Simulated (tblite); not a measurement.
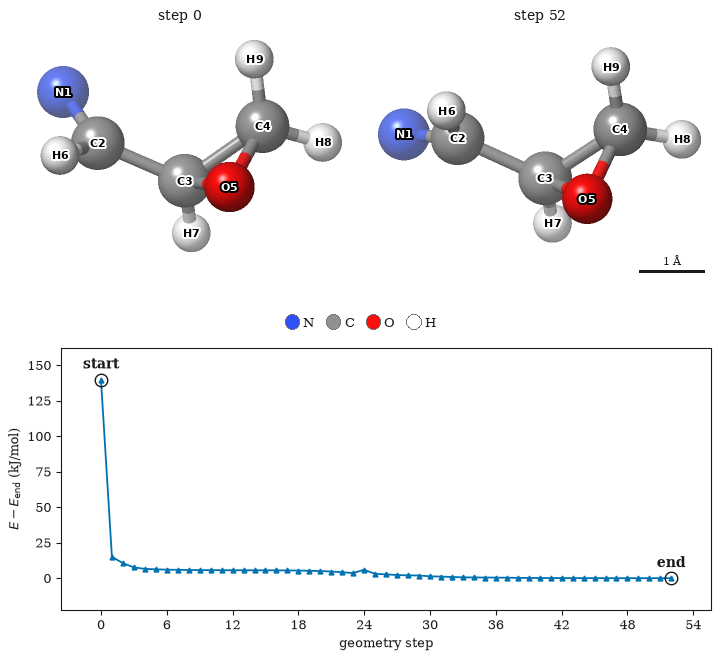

First and last geometry of a relaxation of C$_{3}$H$_{4}$NO (multiplicity 2), with the history of the run. The picture is a ball-and-stick view, seen face on.

The calculation used GFN2-xTB geometry optimisation, gas phase in tblite. 

Question: What do the curves and the structures tell?

Answer: It converged. Over 52 geometry steps the energy falls by 139.9 kJ/mol. H6 moves most after the best rigid fit: 0.81 Å. By element the largest moves are H 0.81 Å, N 0.73 Å, O 0.24 Å, C 0.14 Å. Some distances before and after: N1–C2 1.441 → 1.219 Å, C4–O5 1.447 → 1.395 Å, C3–O5 1.438 → 1.389 Å, C3–C4 1.506 → 1.471 Å. Bond angles that change, for instance: C3–C2–H6 119.1° → 111.3°, N1–C2–C3 120.1° → 126.6°, C2–C3–O5 113.6° → 118.1°. Among other motions, torsion angles change about C2–C3 by about 50°. Cost: 0.16 s on 1 thread of Arm Neoverse V1, with other jobs on the host.
